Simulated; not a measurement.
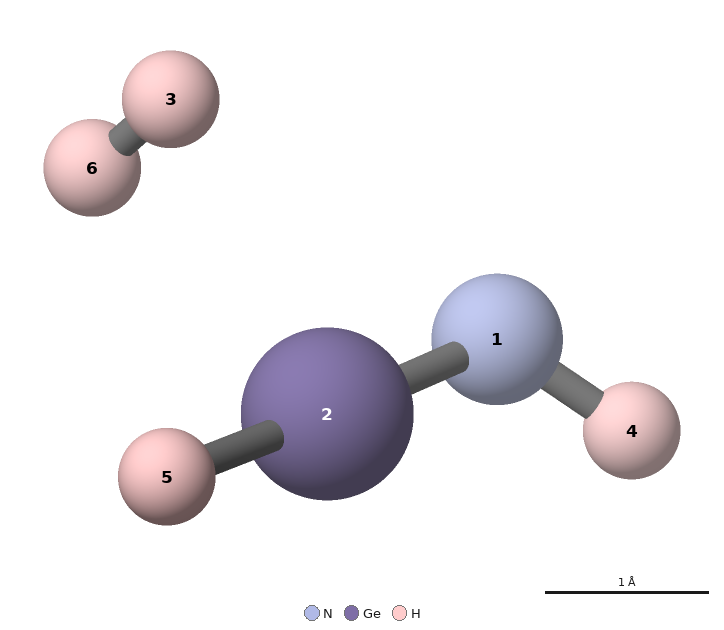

Numbered structure. Charge +1, singlet. Computed geometry: PBE0-D4/def2-TZVP optimisation. No frequency run is at hand to confirm it as a minimum.

What are the angles Ge2–N1–H4, N1–Ge2–H5?

```tsv
angle	degrees
Ge2–N1–H4	120.7
N1–Ge2–H5	178.3
```

Cost: the PBE0-D4/def2-TZVP run behind this (6 atoms in its input) took 12 s on 2 threads of Arm Neoverse V1. The host was shared, and the program was a development build.
